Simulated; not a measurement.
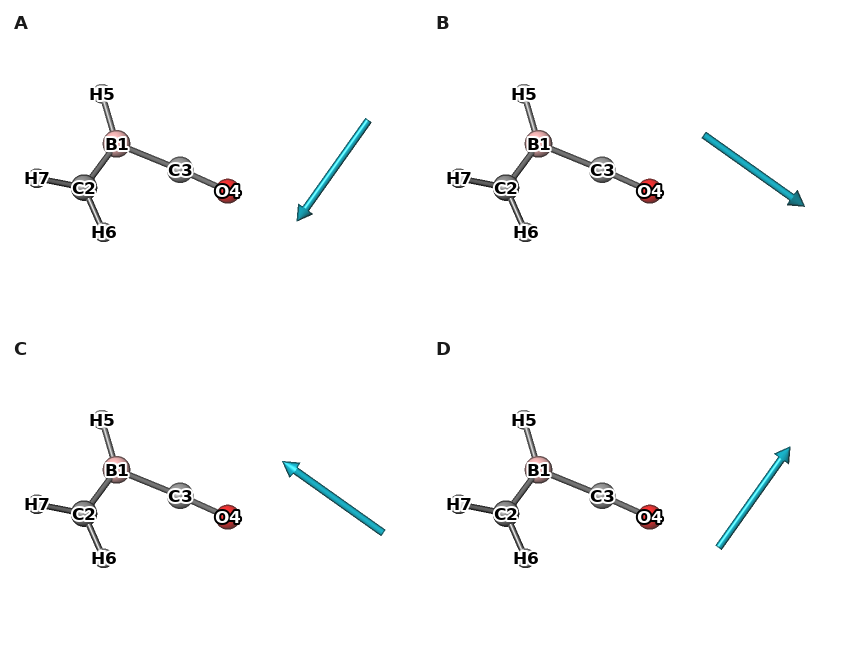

The same molecule four times, each with an arrow. The geometry was computed by an optimisation with PBE0-D4/def2-TZVP. No frequency run is at hand to confirm it as a minimum. Method: RKS PBE0-D4/def2-TZVP.

> Which arrow points along the dipole moment, from the negative to the positive end?

B. The dipole moment is 0.77 D; it points from the side of H7 to the side of O4 (the outermost atoms at the two ends).

Cost: the PBE0-D4/def2-TZVP run behind this (7 atoms in its input) took 2.4 min on 2 threads of Arm Neoverse V2. The host was shared, so the time is rough. The program was a development build.
